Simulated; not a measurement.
# Neighbours in NaCl, shell by shell

NaCl, cubic, space group F4̄3m (No. 216), a = 6.250 Å. This is the relaxed structure, by PBE.

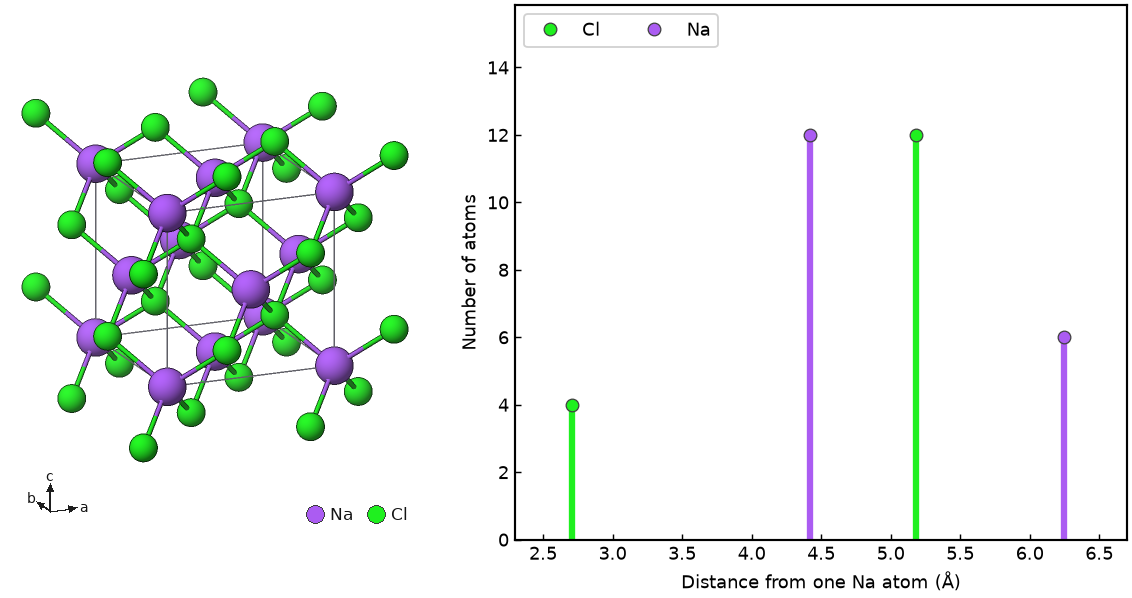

Counting outward from one Na, the atoms come in shells: 4 Cl at 2.71 Å, 12 Na at 4.42 Å, 12 Cl at 5.18 Å and 6 Na at 6.25 Å. These are the distances at which a pair distribution function of the crystal peaks. The nearest other Na atoms lie 4.42 Å away, 1.63 times as far as the first shell.

```
distance (Å)  element  atoms
       2.706       Cl      4
       4.419       Na     12
       5.182       Cl     12
       6.250       Na      6
```

This arrangement was built for the calculation; it isn't taken from a measured crystal.

Measured cost: 1.6 s on 4 threads of Intel Xeon Platinum 8488C (Sapphire Rapids), shared host (cell relaxation, PBE, NaCl, 2 atoms, k-mesh 6×6×6, cutoff 420 eV).
